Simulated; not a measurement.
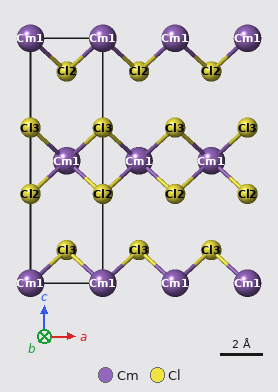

Starting structure of a crystal of CmCl₂ (built on the MoSi2 type) (coarse preliminary run). Style: ball-and-stick. Shown: the conventional cell (2 times the calculation's cell), repeated 3 × 1 × 1 with one cell outlined, along the b axis. Lengths and directions refer to the drawn axes.

Case: volume 23.274 Å^3/atom.

Theory: DFT PBEsol, scalar-relativistic, plane waves, PAW.

Input
```yaml
crystal:
  lattice:
    - [-1.7276676251, 1.7276676251, 5.8479500922]
    - [1.7276676251, -1.7276676251, 5.8479500922]
    - [1.7276676251, 1.7276676251, -5.8479500922]
  atoms:
    - { symbol: Cm, position: [0.0, 0.0, 0.0], spin: 7.27 }
    - { symbol: Cl, position: [0.3645443609, 0.3645443609, 0.0] }
    - { symbol: Cl, position: [0.6354556391, 0.6354556391, 0.0] }
basis:
  ecutwfc: 420
  ecutrho_ratio: 4
kpoints:
  mp_grid: { grid: [8, 8, 8] }
hamiltonian:
  xc: pbesol
scf:
  occupations: { method: gaussian, width: 0.05 }
output:
  forces: true
  stress: true
  eigenvalues: true
  populations: true
magnetization:
  spin_polarized: true
relax:
  f_tol: 0.04
  max_steps: 40
  cell: { stress_tol: 0.4, fix: [volume] }
```

### Predict the outcome.

The largest moves relative to the cell, 0.054 Å, are those of Cl2 and Cl3. Cl2 goes along +c. Cm stays in place. The drawn cell changes at constant volume: a = b 3.455 → 3.416 Å (−1.1 %), c 11.696 → 11.963 Å (+2.3 %). Some distances before and after: Cm1–Cl2 2.912 → 2.879 Å. The space group stays I4/mmm (No. 139). Over 2 accepted moves (3 points after the start) the energy falls by 18.2 meV per cell of the calculation. Largest force component: 0.23 eV/Å at the start, 0.0085 eV/Å at the end. Pressure: −1.35 GPa at the start and 0.37 GPa at the end. At 1 point the geometry stayed and the basis and grid were re-selected for the new cell (energy shift of less than 0.05 meV per cell of the calculation at most each time). The run may lie on a higher electronic state than the lowest, so the end point isn't shown to be the ground-state structure.

The structure at the end:

```
CELL_PARAMETERS angstrom
-1.70824 1.70824 5.98174
1.70824 -1.70824 5.98174
1.70824 1.70824 -5.98174
ATOMIC_POSITIONS crystal
Cm 0.00000 0.00000 0.00000
Cl 0.36904 0.36904 0.00000
Cl 0.63096 0.63096 0.00000
```

After the run, drawn alike:

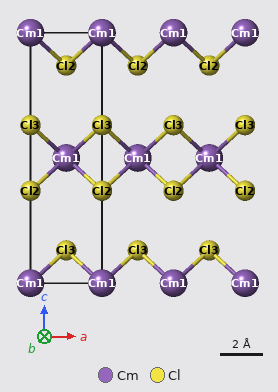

Cost: the PBEsol fixed-volume relaxation behind this (3 atoms in its input) took 70 s (wall time) on 4 threads (processor not recorded). The program was a development build.
